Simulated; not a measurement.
# HCl···C$_{2}$H$_{3}$N (SMILES Cl.CC#N): what the fields show

Input

```
crystal:
  periodic: [false, false, false]
  atoms:
    - {symbol: Cl, position_ang: [-1.548433, 0.730914, -3.792773]}
    - {symbol: H, position_ang: [-1.079532, 0.499333, -2.603754]}
    - {symbol: C, position_ang: [1.228172, -0.572111, 2.977553]}
    - {symbol: C, position_ang: [0.674072, -0.321385, 1.664589]}
    - {symbol: N, position_ang: [0.235224, -0.122601, 0.623941]}
    - {symbol: H, position_ang: [2.317473, -0.594608, 2.922950]}
    - {symbol: H, position_ang: [0.922950, 0.216624, 3.666600]}
    - {symbol: H, position_ang: [0.871205, -1.531485, 3.354675]}
basis:
  gaussian: {orbitals: "def2-TZVPPD.json"}
hamiltonian: {xc: pbe0, dispersion: d4}
output: {orbitals: {seedname: orbitals}}
```

Command:

```sh
dft run in.yaml --threads 4 --pin off --events-out ev --progress --plain --max-ram 9574MiB
```

Geometry: rigid move from PBE0-D4/def2-TZVP.

Computed with an electronic-structure code, RKS PBE0-D4/def2-TZVPPD.

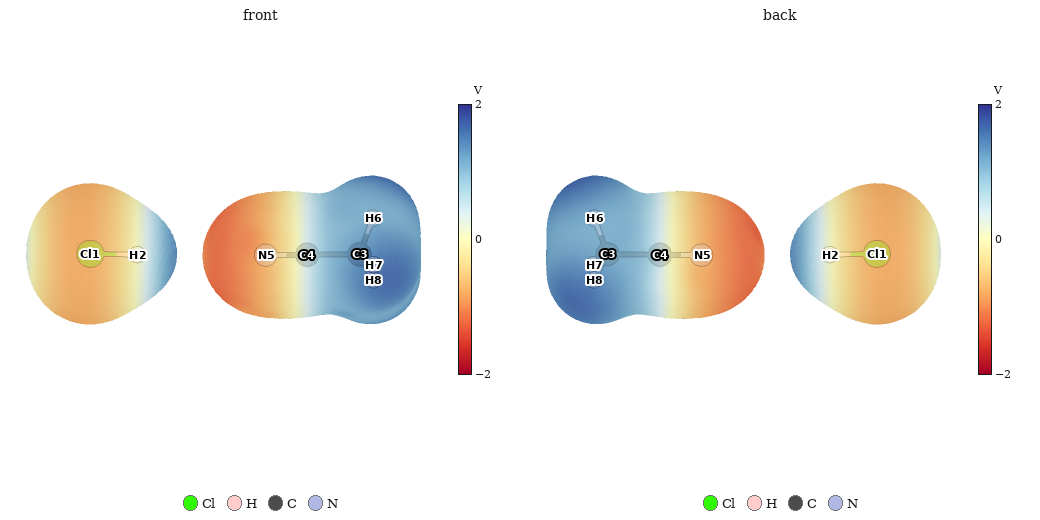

Figure 1. The molecular electrostatic potential painted on the density surface at 0.002 e/bohr³, seen from the front and from behind; the colour scale runs from red (negative) to blue (positive).

Where is the surface potential most negative and most positive?

The most negative region (about −1.2 V, or −28 kcal/mol for a unit charge) lies over N5, the most positive (about +1.7 V, or +39 kcal/mol for a unit charge) over H6, H7 and H8. Cl1 shows a σ-hole: about +0.3 V, or +7 kcal/mol for a unit charge at the tip opposite its bond, against about −0.8 V, or −18 kcal/mol for a unit charge on its flanks. N5 is a likely acceptor of a hydrogen bond.

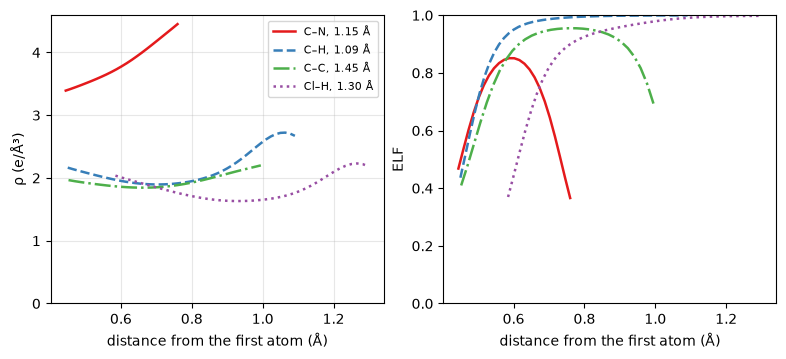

Figure 2. Electron density and electron localisation function along straight lines between neighbouring atoms. The curves leave out the atomic cores.

Compare the contacts.

C–N (1.15 Å): ρ at the midpoint is about 3.7 e/Å³; the ELF peaks at about 0.85 between the atoms: a short, multiple covalent bond.
C–H (1.09 Å): ρ at the midpoint is about 2 e/Å³; the ELF climbs to about 1 towards the hydrogen, as it does in any bond to H: an ordinary covalent bond to hydrogen.
C–C (1.45 Å): ρ at the midpoint is about 1.9 e/Å³; the ELF peaks at about 0.95 between the atoms (a covalent bond).
Cl–H (1.30 Å): ρ is about 1.9 e/Å³ halfway; the ELF climbs to about 1 towards the hydrogen.

Cost: the PBE0-D4/def2-TZVPPD run behind this (8 atoms in its input) took 2.1 s of wall time on 4 threads of Arm Neoverse V1. The host was shared with other jobs. The program was a development build.
